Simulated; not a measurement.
# Run report: HfS$_{2}$, single-point calculation

HfS$_{2}$ (slab, 3 atoms in the cell), computed with DFT, LDA, plane waves, PAW, no spin polarisation.

Some settings of this run were made unusual or wrong on purpose. The geometry comes from this level: r2SCAN. Figures and captions count atoms from 1; the log counts them from 0 in places.

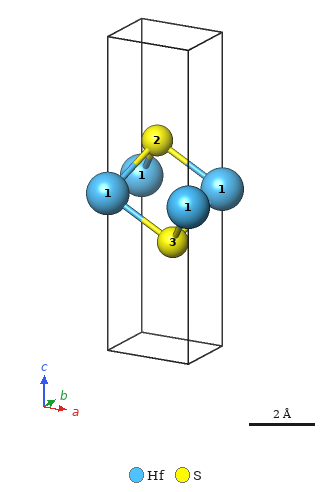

Fig. 1: The structure (ball-and-stick view of the cell of the calculation, with the vacuum cut short, seen slightly off an axis; atoms are numbered from 1 in the order of the input).

### The input
```yaml
crystal:
  lattice:
    - [3.6489762834, 0.0, 0.0]
    - [-1.8244881417, 3.1601061592, 0.0]
    - [0.0, 0.0, 30.4302746848]
  atoms:
    - { symbol: Hf, position: [0.0, 0.0, 0.2957580927] }
    - { symbol: S, position: [0.3333333333, 0.6666666667, 0.342801099] }
    - { symbol: S, position: [0.6666666667, 0.3333333333, 0.2487150863] }
  periodic: [true, true, false]
kpoints:
  mp_grid: { grid: [6, 6, 1] }
hamiltonian:
  xc: lda
scf:
  occupations: { method: fixed }
output:
  optics:
    e_range: [0, 6]
    de: 0.1
    sigma: 5
    scissors: 1.5
    scheme: gaussian
    bands: scf
```

Hardware: 4 threads of Arm Neoverse V1, 24 GiB of memory available, shared host.

Run as:
```bash
dft run input.yaml --threads 4 --pin off --max-ram 5529MiB --backend cpu --events-out ev --progress --plain --runs-dir out
```

### Log
```
Engine: dft, aarch64-unknown-linux-gnu
Pseudopotentials: kind: paw
Pseudopotential: Hf, paw, valence charge 26, recommended cutoff 420 eV (normal), Hf.paw
Pseudopotential: S, paw, valence charge 6, recommended cutoff 420 eV (normal), S.paw
Functional definition: SPW92
  exchange = slater_x
  correlation = pw_c
Crystal: 3 atoms, lattice volume = 350.896 Å³
Basis set: ecut = 420 eV, 6785 PW (Γ)
Bands: 23, of which v1, the nominal top of the filled ones, is band 19 counted from 1 (18 counted from 0)
Symmetry: 12 space group operations
Space group: P-3m1 (ITA 164), of the structure as read, at distance tolerance 7.1e-5 Å
k-points: 7 of 36
Non-local potential: Hf, projectors of the file, l = 0: 3, l = 1: 2, l = 2: 2, l = 3: 3
Non-local potential: S, projectors of the file, l = 0: 2, l = 1: 2, l = 2: 2
PAW form: soft (Blöchl's): semilocal exchange-correlation on the pseudo side does not see the compensation charge
PAW frozen core: Hf, regenerated for the run's functional, and the local potential with it (the file was generated under x = pbe(κ = 0.804, μ = 0.2195149727645171), c = pbe(β = 0.06672455060314922))
PAW frozen core: S, regenerated for the run's functional, and the local potential with it (the file was generated under x = pbe(κ = 0.804, μ = 0.2195149727645171), c = pbe(β = 0.06672455060314922))
PAW one-centre angular grid: Hf, 590 points (default); XC on 64 Gauss nodes
PAW one-centre angular grid: S, 110 points (default); XC on 64 Gauss nodes
Initial density: superposition of atomic densities (neutral atoms: chi_scale 0, normalization atom), corrected by the library's trained network
Initial wavefunctions: pseudopotential atomic-orbital guess
Functional: x = slater, c = lda
SCF iter   1: F=—  HF=-17220.495701 eV  |F-HF|=—  |Δ(HF+E_count)|=         —  Δρ=3.19e-3  dr2=6.35e-2  ethr=1.77e-3  ⟨swp⟩=7.0  Hψ=843  notcnv=0  defer=13
preconditioner: auto → Resta (q_TF=auto, 1.884 Å⁻¹)  ε∞=1.9  [insulator: Δε(μ)=1.061 eV  Ē_g=11.592 eV  n_scr=18 (ndim 8)  ℏωp=10.9 eV  f_vac=0.789  ε∞_Penn≈1.9  vacuum switching on, ρ_ref=9.7e-3 e/Å³]
SCF iter   2: F=—  HF=-17220.487091 eV  |F-HF|=—  |Δ(HF+E_count)|=   8.61e-3  Δρ=1.54e-3  dr2=1.50e-2  ethr=1.67e-4  ⟨swp⟩=4.3  Hψ=432  notcnv=0  defer=13
SCF iter   3: F=—  HF=-17220.483778 eV  |F-HF|=—  |Δ(HF+E_count)|=   3.31e-3  Δρ=8.28e-4  dr2=1.49e-3  ethr=3.96e-5  ⟨swp⟩=4.1  Hψ=395  notcnv=0  defer=13
SCF iter   4: F=—  HF=-17220.483768 eV  |F-HF|=—  |Δ(HF+E_count)|=   1.07e-5  Δρ=1.94e-4  dr2=9.03e-5  ethr=3.91e-6  ⟨swp⟩=3.0  Hψ=331  notcnv=0  defer=13
SCF iter   5: F=—  HF=-17220.483770 eV  |F-HF|=—  |Δ(HF+E_count)|=   2.77e-6  Δρ=3.25e-5  dr2=4.72e-6  ethr=2.38e-7  ⟨swp⟩=3.1  Hψ=350  notcnv=0  defer=13
SCF iter   6: F=—  HF=-17220.483786 eV  |F-HF|=—  |Δ(HF+E_count)|=   1.53e-5  Δρ=1.44e-5  dr2=6.53e-7  ethr=1.24e-8  ⟨swp⟩=3.1  Hψ=353  notcnv=0  defer=13
SCF iter   7: F=—  HF=-17220.483857 eV  |F-HF|=—  |Δ(HF+E_count)|=   7.09e-5  Δρ=2.00e-6  dr2=1.85e-8  ethr=1.72e-9  ⟨swp⟩=2.7  Hψ=283  notcnv=0  defer=13
SCF iter   8: F=—  HF=-17220.483857 eV  |F-HF|=—  |Δ(HF+E_count)|=   1.06e-8  Δρ=6.86e-7  dr2=1.15e-9  ethr=4.86e-11  ⟨swp⟩=3.0  Hψ=356  notcnv=0  defer=13
SCF iter   9: F=—  HF=-17220.483857 eV  |F-HF|=—  |Δ(HF+E_count)|=  3.57e-10  Δρ=1.96e-7  dr2=9.40e-11  ethr=3.02e-12  ⟨swp⟩=3.7  Hψ=415  notcnv=0  defer=13
SCF iter  10: F=—  HF=-17220.483857 eV  |F-HF|=—  |Δ(HF+E_count)|=  7.28e-12  Δρ=8.13e-8  dr2=1.52e-11  ethr=1.00e-12  ⟨swp⟩=14.1  Hψ=846  notcnv=0
SCF iter  11: F=-17220.483857 eV  HF=-17220.483857 eV  |F-HF|=1.09e-11  |Δ(HF+E_count)|=  2.55e-11  Δρ=9.03e-9  dr2=3.14e-13  ethr=1.00e-12  ⟨swp⟩=3.1  Hψ=425  notcnv=0
SCF 1 converged in 11 iterations: F = -17220.483857 eV  dr2 = 3.14e-13
  greatest PAW one-centre occupation: 0.998 electrons in one spin orbital (limit 2), on the Hf atom at site 0 (counted from 0), in its partial waves of l = 3
```

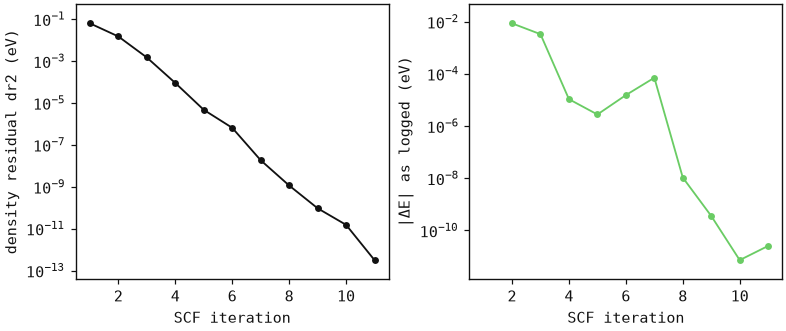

Fig. 2: Convergence of the self-consistent field: density residual dr2 and size of the energy change against the SCF iteration. The residual falls at every step.

```
Optics k sum: 0 of 7 k-points
Optics k sum: 1 of 7 k-points
Optics k sum: 2 of 7 k-points
Optics k sum: 3 of 7 k-points
Optics k sum: 4 of 7 k-points
Optics k sum: 5 of 7 k-points
Optics k sum: 6 of 7 k-points
Optics k sum: 7 of 7 k-points
Optics k sum: 0 of 7 k-points
Optics k sum: 1 of 7 k-points
Optics k sum: 2 of 7 k-points
Optics k sum: 3 of 7 k-points
Optics k sum: 4 of 7 k-points
Optics k sum: 5 of 7 k-points
Optics k sum: 6 of 7 k-points
Optics k sum: 7 of 7 k-points
NSCF: frozen V_eff on 1 k-points
NSCF: frozen V_eff on 1 k-points
NSCF: frozen V_eff on 1 k-points
SCF converged after 11 iterations
Free energy (F): -17220.483857 eV
Harris-Foulkes:  -17220.483857 eV  (|F-HF|=1.09e-11)
Internal energy: -17220.483857 eV  (E = F + TS)
E sigma→0 (E₀):  -17220.483857 eV
Fermi energy:    -6.553695 eV
--- Per-component energies (eV) ---
  E_band       = -798.147188
  E_kinetic    = 634.338124
  E_local      = -80266.231521  (includes V_loc(G=0)·N_el)
  E_nonlocal   = -1173.565733
  E_hartree    = 39520.807005
  E_xc         = -488.890116
  E_vxc        = -440.533663  (∫ρ·V_xc dr)
  E_paw        = -7822.314617  (= ΣΔE_a)
  E_vpaw       = 1406.231603  (= ΣTr[D̂ρ^β])
  E_aug_tail   = 0.000002  (compensation charges beyond the density's cutoff)
  E_ewald      = 32372.609361
  E_core_change = 2.763638  (= ΣΔE_core)
  E_smearing   = -0.000000  (= −TS)
  E_closure    = -0.000000  (closes the sum)
  Σ components = -17220.483857   (vs F -17220.483857, Δ=0.00e0)
--- Band table (eV; the first three rows and the last of 7) ---
  k-point 0: bands = ["-68.4814", "-37.1699", "-37.0611", "-37.0611", "-19.3521", "-18.6462", "-18.5005", "-18.4781", "-18.4781", "-18.4720", "-18.4720", "-18.4576", "-17.7366", "-10.6125", "-9.2499", "-9.2499", "-7.4051", "-6.5537", "-6.5537", "-4.6617", "-4.6617", "-3.8708", "-1.3118"]
  k-point 1: bands = ["-68.4799", "-37.1609", "-37.1084", "-37.0718", "-19.0681", "-18.6207", "-18.4980", "-18.4755", "-18.4750", "-18.4725", "-18.4631", "-18.4528", "-17.7850", "-10.2889", "-9.7125", "-9.0937", "-8.0907", "-7.1595", "-6.9950", "-4.7608", "-3.8754", "-3.3288", "-1.7670"]
  k-point 2: bands = ["-68.4769", "-37.2019", "-37.1424", "-37.0930", "-18.6439", "-18.5487", "-18.4928", "-18.4811", "-18.4773", "-18.4710", "-18.4676", "-18.2581", "-17.8177", "-10.6022", "-9.7745", "-9.0598", "-8.9480", "-7.6215", "-7.3828", "-5.2164", "-3.0041", "-2.7322", "-0.9709"]
  k-point 6: bands = ["-68.4746", "-37.1901", "-37.1901", "-37.1291", "-18.5462", "-18.5462", "-18.4896", "-18.4827", "-18.4799", "-18.4799", "-18.4616", "-17.7975", "-17.7975", "-10.3405", "-10.0107", "-10.0107", "-8.3802", "-8.3802", "-8.3165", "-3.9813", "-3.0478", "-3.0478", "-0.7466"]
```

### File optics_head.txt
```
# E[eV]	eps2_xx	eps2_yy	eps2_zz	eps2_xy	eps2_xz	eps2_yz	eps1_xx	eps1_yy	eps1_zz	eps1_xy	eps1_xz	eps1_yz	loss_summed_bands_xx	loss_summed_bands_yy	loss_summed_bands_zz
# format = dft-optics/6
# eps_inf(xx yy zz) = 2.150553 2.150553 1.549185
# eps_inf_bands = summed_by_request
# eps_inf_summed_bands(xx yy zz) = 2.150553 2.150553 1.549185
# k_sum = mesh_cells
# eps2_relative_error = 0.0033
# eps_inf_relative_error = 0.0053
# f_sum_n_eff(xx yy zz) = 10.263316 10.263316 8.007465 of n_electrons = 38.000000
# f_sum_n_eff_momentum_only(xx yy zz) = 9.912170 9.912170 7.485661
# loss_f_sum_n_eff(xx yy zz) = 12.710306 12.710306 9.348944
# perfect_screening_sum(xx yy zz) = 0.535003 0.535003 0.354499
# perfect_screening_sum_on_rows(xx yy zz) = 0.535003 0.535003 0.354499
# the maxima of the summed bands' own loss function (the loss_summed_bands columns) are measured between the rows too: peak_sampling_summed_bands says what part of their heights the rows count for, and missed_extrema_summed_bands lists those of which they count for under four fifths, the half width
# peak_sampling_summed_bands_xx(least_part_sampled least_sampled_at_ev n_extrema n_missed) = none
# peak_sampling_summed_bands_yy(least_part_sampled least_sampled_at_ev n_extrema n_missed) = none
# peak_sampling_summed_bands_zz(least_part_sampled least_sampled_at_ev n_extrema n_missed) = none
# n_bands = 23
# the loss_summed_bands columns' heights are not shown to be converged in n_bands (the SCF's count)
# valid_up_to_ev = 0.000000
# loss_band_truncation_warned_of = loss_summed_bands_xx loss_summed_bands_yy loss_summed_bands_zz
# least_direct_gap_ev = 1.892008e0 at k(fractional) = 0.000000 0.000000 0.000000, k_point = 0, channel = 0, bands = 18 19 (counted from 0)
# evaluated_top_ev = 94.900000
# all_electron_strengths = true
```

### Outcome

```csv
quantity,value
outcome,converged
electrons treated,38
free energy,−17220.4839 eV
Fermi energy,−6.554 eV
gap on the k-point mesh,1.18 eV
wall time,4.7 s (CPU time 17 s)
peak memory,0.59 GiB
```

Some settings of this run were drawn to be unusual or wrong. It converged; results that depend on the unusual settings are not reference values.
